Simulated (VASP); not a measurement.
# C(110), from face to face

A slab of C with (110) faces, 18 atoms in 9 layers, relaxed. Computed with PBEsol in VASP (a plane-wave cutoff of 440 eV and 9 × 7 × 1 k-points). The map gives the density of states of the atoms at each height, an atom.

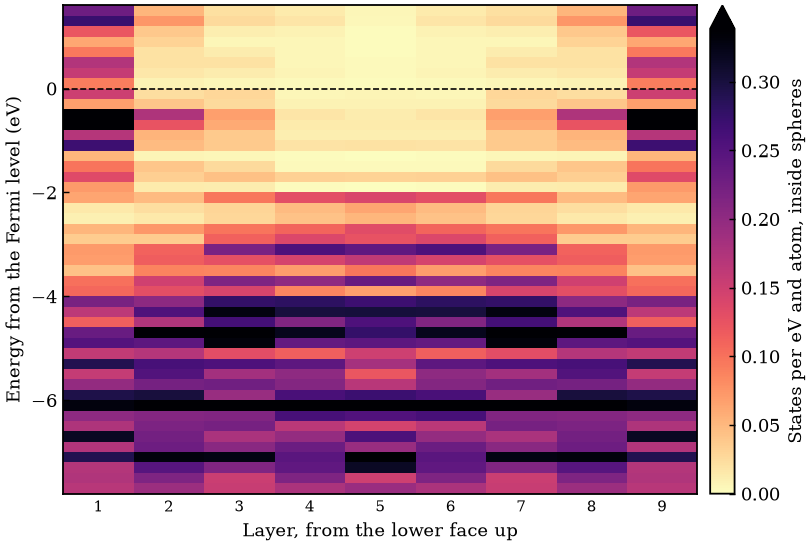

The slab has no gap, though the bulk crystal has one of 4.05 eV in the same calculation: states of the two faces fill it. The atoms at the faces have strong peaks near −0.5 eV and 1.3 eV, where the middle of the slab has far fewer states. Reconstructions that this small, symmetric cell doesn't allow can remove such states. PBEsol gaps are as a rule too small.

The run (VASP, SCF and bands, PBEsol, C, 18 atoms, k-mesh 9×7×1, cutoff 440 eV) took 77 s on 4 MPI ranks of AMD EPYC 9R45 (Zen 5), shared host.
